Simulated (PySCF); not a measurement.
## Electronic structure of C5H12ClFSi2 in real space

Input

```
{"job": {"kind": "nmr", "xc": "PBE0", "basis": "pcSseg-1"}, "charge": 0, "multiplicity": 1}
C     -3.078249     0.465861     0.350934
C     -1.950485    -0.461910    -0.079677
C     -0.644054    -0.151334     0.645431
Si     0.206694     1.506215     0.099105
Si     1.702306    -0.078463    -0.728744
C      3.473412    -0.243502    -0.026360
Cl     4.517286     0.944894    -0.856571
C      0.460827    -1.178267     0.298031
F      1.062871    -1.639232     1.466446
H     -3.994001     0.228978    -0.185724
H     -2.818916     1.502609     0.150158
H     -3.268842     0.363053     1.416791
H     -2.244570    -1.495541     0.126595
H     -1.795255    -0.375101    -1.158893
H     -0.837872    -0.208657     1.719760
H      0.529443     2.376291     1.236350
H     -0.601885     2.288807    -0.843016
H      1.771986    -0.508010    -2.133634
H      3.916238    -1.222485    -0.197037
H      3.527538    -0.023127     1.036711
H      0.056607    -2.074139    -0.182423
```

Command:

```sh
OMP_NUM_THREADS=1 python probes_run.py task.json out
```

Geometry: GFN2-xTB.

These are results of PBE0/pcSseg-1, SCF density, gas phase, non-relativistic in PySCF, not measurements.

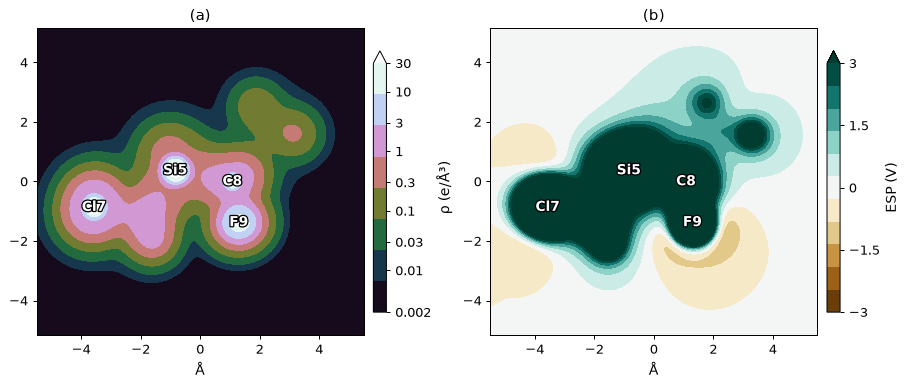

Figure 1. (a) electron density; (b) molecular electrostatic potential on the plane of atoms Si5, C8 and F9.

**Read the bonding off the picture.**

- The section cuts through Si, Cl, C and F sites.
- C–F (1.39 Å): ρ is about 2 e/Å³ halfway, with its minimum of 1.6 e/Å³ about 0.5 Å from C.
- In this plane, outside the dense part of the molecule, the potential is most negative (−1.1 V) near F9.

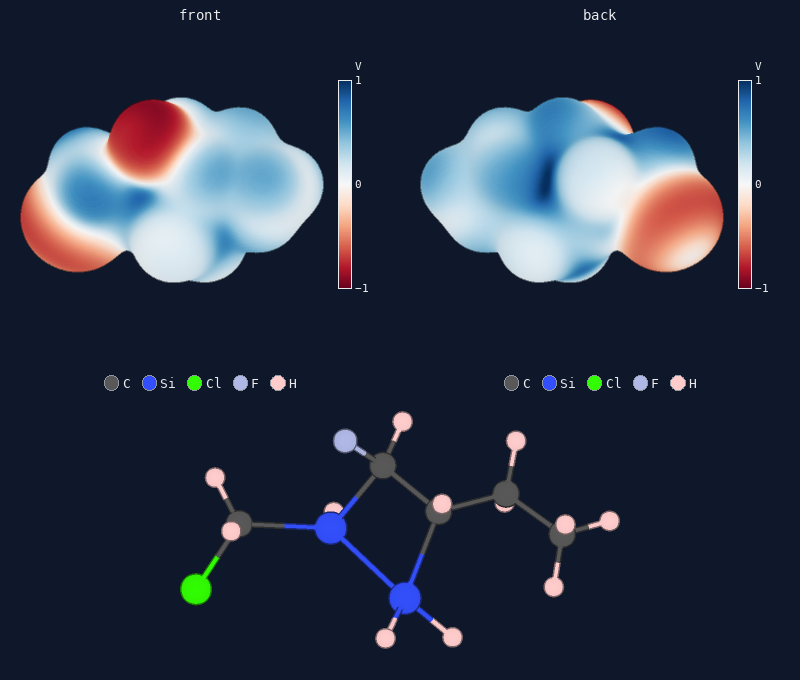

Figure 2. The molecular electrostatic potential painted on the density surface at 0.001 e/bohr³, seen from the front and from behind; the colour scale runs from red (negative) to blue (positive). The bare structure is drawn below in the same view.

**Which sites attract a positive test charge, and which a negative one?**

A positive charge is drawn to the negative regions and a negative charge to the positive ones. The most negative region (about −0.9 V, or −21 kcal/mol for a unit charge) lies over F9, the most positive (about +0.9 V, or +21 kcal/mol for a unit charge) over Si4, Si5 and H14.

The PBE0/pcSseg-1 NMR shielding run behind this (21 atoms in its input) took 2.1 min of wall time on one thread of Arm Neoverse N1, with a peak memory of 1.1 GiB. The host was shared with other jobs.
